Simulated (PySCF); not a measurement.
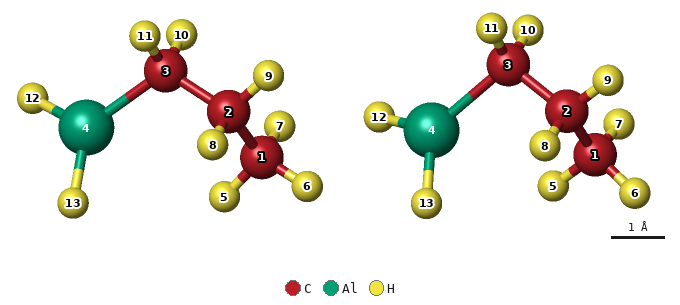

Two geometries of C3H9Al, drawn at one scale. One is the start of a relaxation, the other its converged end. A ball-and-stick model, seen at a tilt.

Level of theory: PBE0-D3(BJ)/def2-SVP geometry optimisation, gas phase (PySCF). 

### Which of the two is the end point?

The left one is the relaxed one. The start comes from GFN2-xTB. Its atoms were then displaced at random by about 0.01 Å. Over 7 geometry steps the energy falls by 18.2 kJ/mol. The largest move after the best rigid fit is that of H12, 0.38 Å. By element the largest moves are H 0.38 Å, C 0.15 Å, Al 0.11 Å. Near-neighbour distances that change, for instance: Al4–H12 1.521 → 1.595 Å, C3–Al4 2.036 → 1.967 Å, C1–H7 1.075 → 1.102 Å, C1–C2 1.500 → 1.521 Å. Bond angles that change, for instance: C2–C3–Al4 106.0° → 115.6°, Al4–C3–H11 113.7° → 106.1°, C3–Al4–H12 126.7° → 121.0°. The run took 26 s on 1 thread of Arm Neoverse V1, on a shared host.
